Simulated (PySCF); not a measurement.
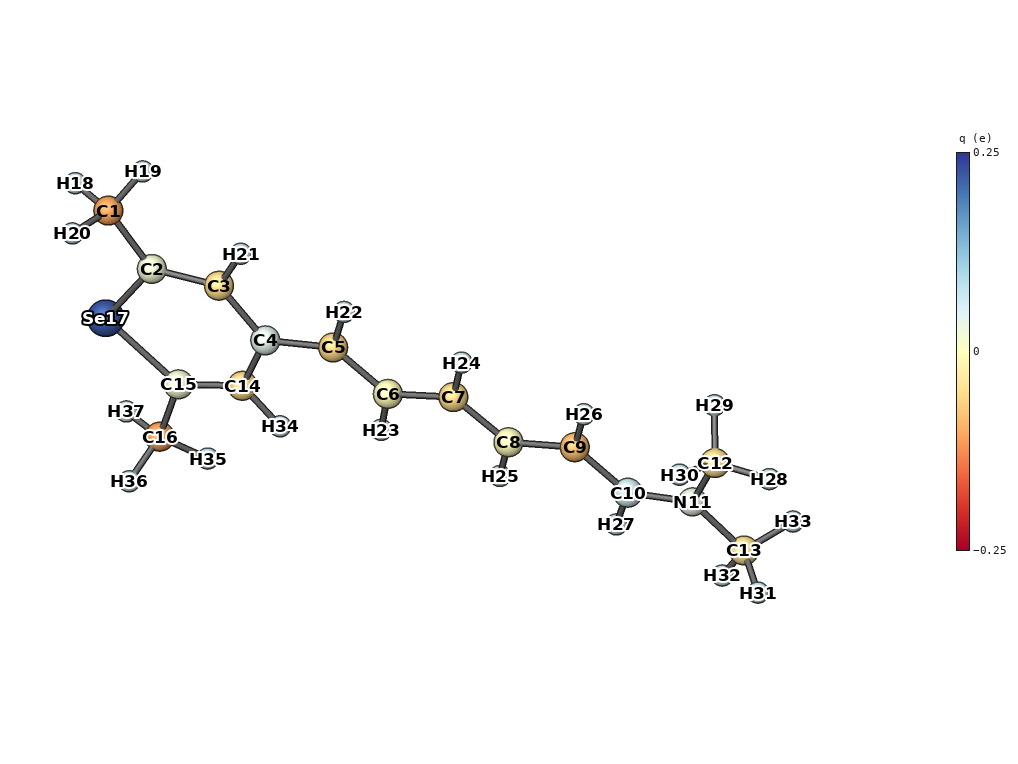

Atoms are coloured by their Hirshfeld charges. Charge +1, singlet. The computed structure is the end point of a GFN2-xTB optimisation. No frequency run is at hand to confirm it as a minimum. Properties computed with PBE0/def2-SVP, gas phase (PySCF 2.14.0).

Question: Which atom carries the highest charge (most positive or least negative)?

Answer: Se17 (0.22 e).

Question: And the lowest?

Answer: C16 (−0.11 e).

Give the Hirshfeld charges atom by atom.

| atom | value (e) |
| --- | --- |
| C1 | −0.10 |
| C2 | 0.02 |
| C3 | −0.05 |
| C4 | 0.04 |
| C5 | −0.06 |
| C6 | 0.00 |
| C7 | −0.05 |
| C8 | 0.00 |
| C9 | −0.08 |
| C10 | 0.06 |
| N11 | 0.03 |
| C12 | −0.04 |
| C13 | −0.04 |
| C14 | −0.05 |
| C15 | 0.02 |
| C16 | −0.11 |
| Se17 | 0.22 |
| H18 | 0.06 |
| H19 | 0.07 |
| H20 | 0.06 |
| H21 | 0.06 |
| H22 | 0.05 |
| H23 | 0.05 |
| H24 | 0.05 |
| H25 | 0.06 |
| H26 | 0.05 |
| H27 | 0.07 |
| H28 | 0.07 |
| H29 | 0.06 |
| H30 | 0.06 |
| H31 | 0.06 |
| H32 | 0.07 |
| H33 | 0.06 |
| H34 | 0.06 |
| H35 | 0.06 |
| H36 | 0.06 |
| H37 | 0.06 |

The geometry is semi-empirical. Around Se such bond lengths and angles can be off by a tenth of an ångström or more and by several degrees, and values that hang on the shape move with them.

Run time: the PySCF run behind this (37 atoms in its input) needed 1.7 min on one thread of Arm Neoverse V1, with a peak memory of 0.66 GiB. The host was shared, so the time is rough.
